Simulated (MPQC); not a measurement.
**Two attempts at SnH2Cl (SMILES [Cl][SnH2])**

Aim: energy and gradient of SnH2Cl at UHF/STO-3G.

The calculation is run with MPQC 2.3.1.

5 further runs of the same task are left out: 1 that didn't finish, 4 set aside as unsound or not needed.

### Step 1. The structure to begin with

SnH2Cl has 4 atoms, charge 0, and is taken as a doublet. SMILES: `[Cl][SnH2]`. The coordinates come from a PBE0-D4/def2-TZVP relaxation.

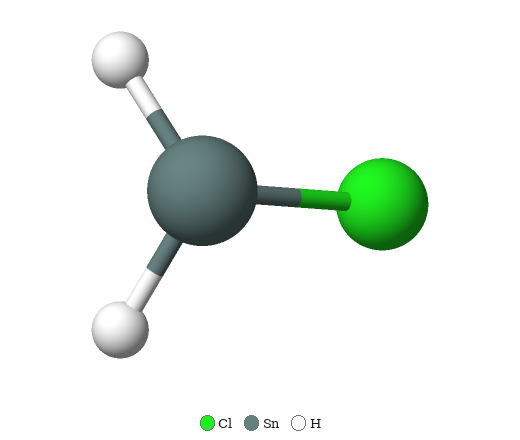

Viewed from a chosen angle; chlorine green, tin teal, hydrogen white.

### Step 2. The input as first written

File input.in:

```
% ClH2Sn
molecule<Molecule>: (
  symmetry = c1
  unit = bohr
  { atoms geometry } = {
    Cl [ -3.55759840     0.75286689    -1.10548978 ]
    Sn [ 0.71809593    -0.33939481    -0.75041024 ]
    H  [ 0.77951203    -2.83458919     1.34094966 ]
    H  [ 2.16468128     2.30735560     0.47639996 ]
  }
)
basis<GaussianBasisSet>: (
  name = "STO-3G"
  molecule = $:molecule
  basisdir = "."
  puream = yes
)
mpqc: (
  checkpoint = no
  savestate = no
  restart = no
  do_energy = yes
  do_gradient = yes
  optimize = no
  mole<UHF>: (
    molecule = $:molecule
    basis = $:basis
    total_charge = 0
    multiplicity = 2
    memory = 1000000000
    print_evals = yes
    maxiter = 4
  )
)
```

The basis set STO-3G is read from a file made from the Basis Set Exchange's data (not shown).

The run is started by

```
mpqc input.in > input.out
```

Standard output:

```text
MPQC: Massively Parallel Quantum Chemistry
                                   Version 2.3.1

  Using IntegralV3 by default for molecular integrals evaluation

  USCF::init: total charge = 0

  alpha = [ 35 ]
  beta  = [ 34 ]

  Molecular formula H2ClSn

  MPQC options:
    matrixkit     = <ReplSCMatrixKit>
    restart       = no
    checkpoint    = no
    savestate     = no
    do_energy     = yes
    do_gradient   = yes
    optimize      = no
    write_pdb     = no
    print_mole    = yes
    print_timings = yes

  SCF::compute: energy accuracy = 1.0000000e-08

  nuclear repulsion energy =  228.4275485465

  Starting from core Hamiltonian guess

  Using symmetric orthogonalization.
  n(basis):            38
  Maximum orthogonalization residual = 1.81484
  Minimum orthogonalization residual = 0.32074
  Beginning iterations.  Basis is STO-3G.
  iter     1 energy = -6417.2544239029 delta = 5.27299e-01
  iter     2 energy = -6419.0391706769 delta = 7.82179e-02
  iter     3 energy = -6419.0685942051 delta = 1.19683e-02
  iter     4 energy = -6419.0737674991 delta = 5.49138e-03

  <S^2>exact = 0.750000
  <S^2>      = 0.750993

  total scf energy = -6419.0737674991

  SCF::compute: gradient accuracy = 1.0000000e-06

  Total Gradient:
       1  Cl  -0.0033878486   0.0009601296   0.0002556557
       2  Sn  -0.0103703187  -0.0020905759  -0.0292203334
       3   H   0.0001670517  -0.0243820224   0.0186863599
       4   H   0.0135911156   0.0255124687   0.0102783177
ERROR: SC EXCEPTION RAISED:
terminate called after throwing an instance of 'sc::ToleranceExceeded'
```

Run time: 0.52 s. Hardware: 1 thread of Intel Xeon 6975P-C (Granite Rapids), shared host.

### Step 3. Diagnosis

No converged result was reached.

The cause is that the iteration cap is too low for convergence. To mend it: raise the iteration cap from 4.

### Step 4. Second attempt

File run.in:

```
% emacs should use -*- KeyVal -*- mode
molecule<Molecule>: (
  symmetry = c1
  unit = bohr
  { atoms geometry } = {
    Cl [ -3.55759840   0.75286689  -1.10548978 ]
    Sn [ 0.71809593  -0.33939481  -0.75041024 ]
    H  [ 0.77951203  -2.83458919   1.34094966 ]
    H  [ 2.16468128   2.30735560   0.47639996 ]
  }
)
basis<GaussianBasisSet>: (
  name = "STO-3G"
  molecule = $:molecule
  basisdir = "."
  puream = yes
)
mpqc: (
  checkpoint = no
  savestate = no
  restart = no
  do_energy = yes
  do_gradient = yes
  optimize = no
  mole<UHF>: (
    molecule = $:molecule
    basis = $:basis
    total_charge = 0
    multiplicity = 2
    memory = 1000000000
    print_evals = yes
    maxiter = 80
  )
)
```

The basis set STO-3G is read from a file made from the Basis Set Exchange's data (not shown).

The run is started by

```
mpqc -o run.out run.in
```

Standard output:

```text
MPQC: Massively Parallel Quantum Chemistry
[...]
  USCF::init: total charge = 0
[...]
  iter     1 energy = -6417.2544239029 delta = 5.27299e-01
[...]
  <S^2>      = 0.751642
  total scf energy = -6419.0764674747
[...]
Value of the MolecularEnergy: -6419.0764674747
  Gradient of the MolecularEnergy:
      1   -0.0036831862
      2    0.0009001987
      3   -0.0005560042
      4   -0.0099253376
      5   -0.0020201256
      6   -0.0279781631
      7    0.0001478177
      8   -0.0241589182
      9    0.0184264515
     10    0.0134607061
     11    0.0252788450
     12    0.0101077158
[...]
      symmetry = c1
[...]
      nbasis = 38
[...]
    nalpha = 35
    nbeta = 34
[...]
```

Wall time 0.8 s (1 thread of Intel Xeon 6975P-C (Granite Rapids), shared host).

### Step 5. Outcome

Level: UHF/STO-3G.

| quantity | value |
| --- | --- |
| total energy | -6419.07647 Eh |
| ⟨S²⟩ | 0.752 |
| largest force on an atom | 1.562 eV/Å |

The largest force is 1.56 eV/Å: the shape isn't a stationary point for this species at this level. Relativity is left out although the molecule holds a heavy atom.
